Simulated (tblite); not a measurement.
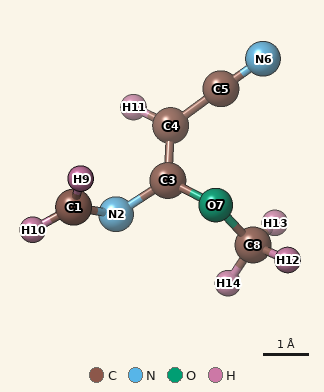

This is the input geometry for a relaxation of C₅H₆N₂O. Style: ball-and-stick. Shown face on.

The calculation used GFN2-xTB geometry optimisation, gas phase (tblite 0.8.0).

```xyz
14

C     1.7844   -1.7531    0.1830
N     0.6724   -1.2835    0.7099
C     0.2607   -0.0348    0.1558
C     0.7610    1.0710    0.6422
C     0.3977    2.3646    0.1586
N     0.0840    3.4312   -0.2472
O    -0.6678    0.0293   -0.8914
C    -2.0326   -0.2013   -0.5826
H     2.2748   -1.2030   -0.6011
H     2.1949   -2.6732    0.5166
H     1.4722    1.0090    1.4563
H    -2.6063   -0.1216   -1.5271
H    -2.4092    0.5601    0.1127
H    -2.1868   -1.1952   -0.1080
```

### What does the optimiser find from here?

The atom that moves furthest after the best rigid fit is H13 (1.66 Å). By element the largest moves are H 1.66 Å, O 0.85 Å, N 0.54 Å, C 0.41 Å. Some distances before and after: C1–N2 1.317 → 1.257 Å, C3–O7 1.401 → 1.342 Å, N2–C3 1.427 → 1.376 Å, C3–C4 1.308 → 1.359 Å. Among the angles between lasting bonds that change: C1–N2–C3 113.6° → 124.9°, N2–C1–H9 119.6° → 124.5°, N2–C3–O7 121.4° → 117.1°. Groups turn about C3–O7 by about 75°, N2–C3 by about 45°. After 154 geometry steps the energy has fallen by 0.753 eV.

Final geometry:

```xyz
14

C     1.4319   -1.6371    0.3657
N     0.3372   -1.0347    0.5035
C     0.1018    0.2671    0.1265
C     0.9861    1.2681    0.3754
C     0.6912    2.6137    0.1435
N     0.4865    3.7271   -0.0524
O    -1.1091    0.5465   -0.3791
C    -1.9950   -0.5352   -0.5877
H     2.2991   -1.2318   -0.1596
H     1.5169   -2.6307    0.7805
H     1.9508    1.0441    0.8033
H    -2.9165   -0.0902   -0.9565
H    -2.1825   -1.0728    0.3444
H    -1.5991   -1.2345   -1.3298
```

After the run, drawn alike:

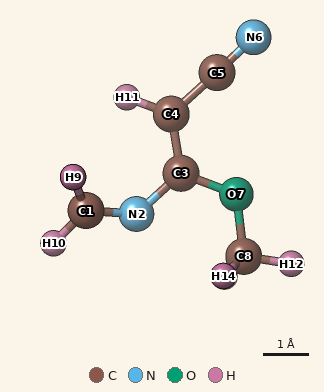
